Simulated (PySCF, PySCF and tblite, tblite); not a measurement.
# C4H5ClO2: telling isomers apart by computed NMR, part 3 of 3

PySCF and tblite. Atoms count from 0. Earlier steps stand in the parts before.

### Step 12. Single-point energy, isomer A, conformer 2: r2SCAN/6-311G** in methanol

Job settings and geometry (Å):

```
{"job": {"xc": "r2SCAN", "basis": "6-311G**", "solvent": "methanol", "kind": "sp"}, "charge": 0, "multiplicity": 1}
O     -1.490120     1.909259     0.772913
C     -1.500064     0.950771     0.063973
C     -0.699451    -0.322366     0.296859
O      0.170868    -0.269717     1.422975
C      1.346605    -0.265656     0.610030
C      0.505431    -0.505246    -0.650760
Cl     0.682885     0.664460    -1.961797
H     -2.109257     0.890420    -0.863978
H     -1.390723    -1.176514     0.344386
H      1.856162     0.703790     0.638316
H      2.038517    -1.070601     0.881076
H      0.590345    -1.509286    -1.069956
```

Standard output:

```text
coarse grid: 49760 points
cycle   1  E = -765.7671781449  dE =  9.954e-01  |g| = 9.373e-01  |ddm| = 2.980e+00
cycle   2  E = -765.0427267537  dE =  7.245e-01  |g| = 2.102e+00  |ddm| = 2.508e+00
cycle   3  E = -765.9137062277  dE = -8.710e-01  |g| = 2.051e-01  |ddm| = 1.981e+00
cycle   4  E = -765.9201718056  dE = -6.466e-03  |g| = 1.296e-01  |ddm| = 2.309e-01
cycle   5  E = -765.9230409825  dE = -2.869e-03  |g| = 3.452e-02  |ddm| = 1.075e-01
cycle   6  E = -765.9232641900  dE = -2.232e-04  |g| = 7.188e-03  |ddm| = 3.052e-02
cycle   7  E = -765.9232742429  dE = -1.005e-05  |g| = 1.738e-03  |ddm| = 7.221e-03
cycle   8  E = -765.9232748198  dE = -5.768e-07  |g| = 6.571e-04  |ddm| = 2.192e-03
final grid: 105856 points
cycle   9  E = -765.9259796715  dE = -2.765e-06  |g| = 3.059e-03  |ddm| = 6.241e-03
cycle  10  E = -765.9259748244  dE =  4.847e-06  |g| = 5.905e-03  |ddm| = 5.422e-03
cycle  11  E = -765.9259809706  dE = -6.146e-06  |g| = 9.988e-04  |ddm| = 3.976e-03
cycle  12  E = -765.9259811661  dE = -1.955e-07  |g| = 2.006e-04  |ddm| = 8.663e-04
cycle  13  E = -765.9259811736  dE = -7.517e-09  |g| = 7.230e-05  |ddm| = 2.102e-04
cycle  14  E = -765.9259811746  dE = -9.934e-10  |g| = 1.423e-05  |ddm| = 6.320e-05
converged SCF energy = -765.9259811746
```

It took 22 s on 1 thread of Arm Neoverse N1, shared host; peak memory 0.74 GiB.

In short: HOMO -6.05 eV, LUMO -1.86 eV; dipole 4.55 D.

### Step 13. Averages, isomer A: properties at OPBE/pcSseg-1 in methanol

Job settings and geometry (Å):

```
{"job": {"study": "conf", "smiles": "O=C[C@@H]1OC[C@@H]1Cl", "search": {"seed": 4159, "n_embed": 60, "ff_keep": 14, "window": 2.5, "nmax": 6, "temps": [250, 298.15, 350], "t_ref": 298.15, "order": 0.001}, "level": {"nmr": {"xc": "OPBE", "basis": "pcSseg-1", "solvent": "methanol"}, "sp": {"xc": "r2SCAN", "basis": "6-311G**", "solvent": "methanol"}, "alter": {"geometry": "GFN1-xTB"}, "change": "OPBE/pcSseg-1; solvent methanol; energies r2SCAN/6-311G**; GFN1-xTB geometries"}, "kind": "conf"}, "charge": 0, "multiplicity": 1}
O     -1.490120     1.909259     0.772913
C     -1.500064     0.950771     0.063973
C     -0.699451    -0.322366     0.296859
O      0.170868    -0.269717     1.422975
C      1.346605    -0.265656     0.610030
C      0.505431    -0.505246    -0.650760
Cl     0.682885     0.664460    -1.961797
H     -2.109257     0.890420    -0.863978
H     -1.390723    -1.176514     0.344386
H      1.856162     0.703790     0.638316
H      2.038517    -1.070601     0.881076
H      0.590345    -1.509286    -1.069956
```

Standard output:

```text
conformer  sym    E(xTB)   E(DFT)   G(298.15 K)  weight  dipole/D
    1     C1      0.000    0.441    0.359   0.3531    3.791
    2     C1      2.073    0.000    0.000   0.6469    4.553

mean shielding (ppm) by class
class atoms           250 K   298.15 K      350 K
  0 O  0           -292.759    -293.96    -294.94
  1 C  1            -16.712    -16.988    -17.214
  2 C  2              98.09     98.136     98.174
  3 O  3            297.569    297.524    297.487
  4 C  4            105.555    105.517    105.486
  5 C  5            129.057    128.976    128.909
  6 Cl 6            812.875    812.191    811.633
  7 H  7             21.218     21.203      21.19
  8 H  8             26.052     26.064     26.075
  9 H  9             26.637     26.632     26.627
 10 H  10            26.161     26.152     26.146
 11 H  11            26.119     26.125      26.13
```

It took 83 s on 1 thread of Arm Neoverse N1, shared host. This counts the runs that the step sums up.

Against the first level, at 298 K (shieldings, ppm; largest changes first):

| atoms | PBE0/pcSseg-1 | OPBE/pcSseg-1 in methanol | change |
| --- | --- | --- | --- |
| O0 | -385.0 | -294.0 | +91.0 |
| O3 | 306.7 | 297.5 | -9.2 |
| Cl6 | 803 | 812 | +9 |
| C1 | -21.6 | -17.0 | +4.6 |
| C4 | 103.5 | 105.5 | +2.0 |
| H8 | 26.96 | 26.06 | -0.90 |
| H11 | 26.80 | 26.12 | -0.67 |
| C2 | 97.5 | 98.1 | +0.6 |
| H10 | 26.47 | 26.15 | -0.32 |
| C5 | 129.2 | 129.0 | -0.2 |

Weights: from PBE0/pcSseg-1 energies 1: 85 %, 2: 15 %; from r2SCAN/6-311G** in methanol energies 1: 35 %, 2: 65 % (with a dispersion term where the level has one and the same thermal terms, so they don't follow from the SCF energies alone). Times: 58 s and 83 s.

### Step 14. The test of assignment

Job settings and geometry (Å):

```
{"job": {"study": "set", "relation": "diastereomers", "members": [{"smiles": "[O:1]=[CH:2][C@@H:3]1[O:4][CH2:5][C@@H:6]1[Cl:7]"}, {"smiles": "[O:1]=[CH:2][C@H:3]1[O:4][CH2:5][C@@H:6]1[Cl:7]"}], "charge": 0, "search": {"seed": 4159, "n_embed": 60, "ff_keep": 14, "window": 2.5, "nmax": 6, "temps": [250, 298.15, 350], "t_ref": 298.15, "order": 0.001}, "level": {"nmr": {"xc": "PBE0", "basis": "pcSseg-1"}}, "dp4": {"C": [2.5, 10], "H": [0.12, 10]}, "second_levels": [{"nmr": {"xc": "OPBE", "basis": "pcSseg-1", "solvent": "methanol"}, "wide": true, "sp": {"xc": "r2SCAN", "basis": "6-311G**", "solvent": "methanol"}, "alter": {"geometry": "GFN1-xTB"}, "change": "OPBE/pcSseg-1; solvent methanol; energies r2SCAN/6-311G**; GFN1-xTB geometries"}], "kind": "set"}, "charge": 0, "multiplicity": 1}
O      2.699290     0.212069     0.495863
C      1.643091     0.645364     0.145938
C      0.578031    -0.171261    -0.557852
O     -0.417446     0.626454    -1.195036
C     -1.438974     0.209576    -0.286840
C     -0.480485    -0.770465     0.391074
Cl    -0.205293    -0.520763     2.123466
H      1.337894     1.693923     0.311457
H      1.045366    -0.889608    -1.240028
H     -1.777686     1.030338     0.350072
H     -2.290320    -0.239150    -0.803329
H     -0.692270    -1.827161     0.239188
```

Standard output:

```text
isomer  G rel   conformers  SMILES
A     1.268      2   O=C[C@@H]1OC[C@@H]1Cl
B     0.000      1   O=C[C@H]1OC[C@@H]1Cl

signals of isomer A at the second level: probabilities [0.90237, 0.09763]
```

The 2 candidates (diastereomers), with energies and dipoles from their ensembles above, at 298 K; shieldings at PBE0/pcSseg-1:

| isomer | SMILES | conformers | ΔE | ΔG | μ rms (D) |
| --- | --- | --- | --- | --- | --- |
| A | O=C[C@@H]1OC[C@@H]1Cl | 2 | 1.10 | 1.27 | 3.17 |
| B | O=C[C@H]1OC[C@@H]1Cl | 1 | 0.00 | 0.00 | 1.79 |

Energies in kcal/mol.

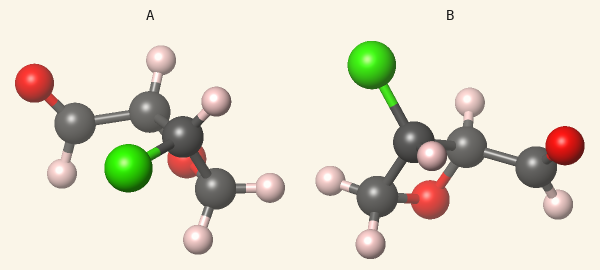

The leading conformer of each candidate.

The signals of isomer A, computed at a second level (OPBE/pcSseg-1 in methanol on GFN1-xTB geometries), stand in for a spectrum. The test takes 4 C values, 5 H values (hydrogens on carbon alone). Each candidate's shieldings are matched to them by assigned atoms (like hydrogens of one group may swap) by a straight-line fit, or by a shift alone where signals are few or close (slope 1; a small slope inflates the errors), and the errors are weighed by Student-t tails (C: width 2.5 ppm, H: width 0.12 ppm).

| candidate | C slope | C mean error | C largest | H slope | H mean error | H largest | P(C) | P(H) | P(all) |
| --- | --- | --- | --- | --- | --- | --- | --- | --- | --- |
| A | 1.03 | 0.5 | 1.0 | 1.05 | 0.23 | 0.40 | 95.1 | 32.2 | 90.2 |
| B | 1.02 | 2.1 | 4.1 | 1.06 | 0.22 | 0.42 | 4.9 | 67.8 | 9.8 |

Errors in ppm, probabilities in per cent.

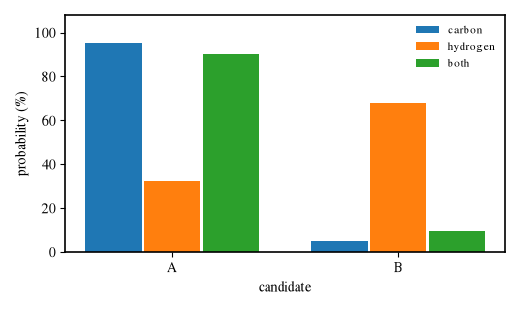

Probabilities for the signals of isomer A.

### Step 15. Results

The summary covers parts 1 to 3.

| quantity | value |
| --- | --- |
| conformers, isomer A | 2; the first in weight is no. 1 (C1), 85 % at 298 K |
| root-mean-square dipole, isomer A | 3.17 D |
| averaged ¹³C shifts, isomer A (PBE0/pcSseg-1) | 208.5, 89.4, 83.4, 57.7 ppm |
| averaged ¹H shifts, isomer A (PBE0/pcSseg-1) | 10.32, 5.25, 4.97, 4.92, 4.75 ppm |
| conformers, isomer B | 1; the first in weight is no. 1 (C1), 100 % at 298 K |
| root-mean-square dipole, isomer B | 1.79 D |
| averaged ¹³C shifts, isomer B (PBE0/pcSseg-1) | 208.8, 95.8, 81.8, 58.4 ppm |
| averaged ¹H shifts, isomer B (PBE0/pcSseg-1) | 10.25, 5.03, 4.87, 4.82, 4.58 ppm |
| lowest in free energy | isomer B |
| signals of A (OPBE/pcSseg-1 in methanol on GFN1-xTB geometries) | best fit A, 90 % |

What this shows: Conformer 1 leads for isomer A with 85 % at 298 K, and its share goes from 88 % at 250 K to 82 % at 350 K. Among conformers of isomer A over 5 %, C1 differs by 8.7 ppm, while the average moves by 0.6 ppm from 250 to 350 K. The search found one conformer for isomer B in the window, so the averages are its own values. Going from PBE0/pcSseg-1 to OPBE/pcSseg-1 in methanol moves O0 of isomer A most, by 91.0 ppm of raw shielding (the geometries differ too); the energies behind the two averages rank different conformers first. The test names the right isomer, A, with 90 %. Carbon and hydrogen point to different candidates. The stand-in spectrum is computed, so it shares conformers and some errors with the candidates; a measured one would test harder.
